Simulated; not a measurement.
# Emission and its phonon sideband, S = 42.6

A model of a colour centre with displaced harmonic modes; the modes are chosen for illustration and stand for no material. The left panel shows four vibrations and how strongly an electronic transition excites each, the right one the spectrum that follows at 77 K. The transition without any vibration lies at 5.186 eV (dashed).

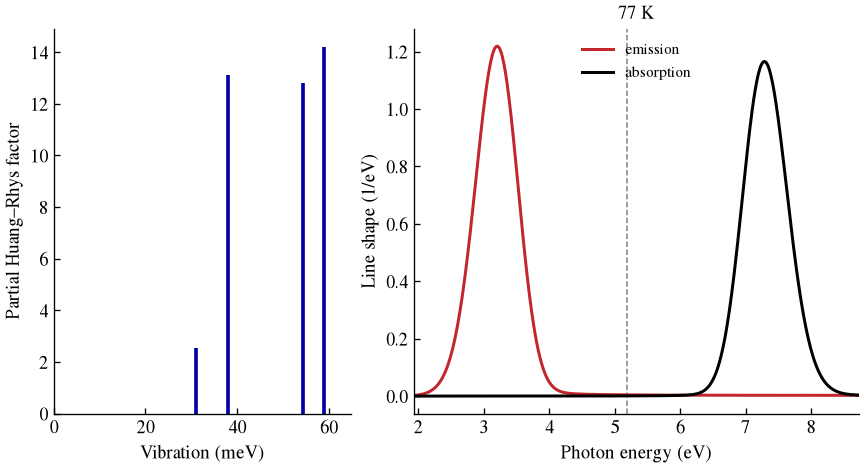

The Huang–Rhys factors add up to 42.65, the mean number of quanta that the transition leaves behind at low temperature. The mode at 58.9 meV carries the largest part of the relaxation energy, which is 2.11 eV in all. At absolute zero the zero-phonon line has a share exp(−42.65) = 3.0 × 10⁻¹⁹ of the line shape, before the factor of the photon energy that emission and absorption add, so the spectrum is all sideband. Emission peaks at 3.200 eV and absorption at 7.280 eV, on either side of the zero-phonon line.

Unless a measurement is named, the values are calculated.

The run (sum-sidebands (post-processing)) took 1.4 s on 1 thread of Arm Neoverse N1, shared host.
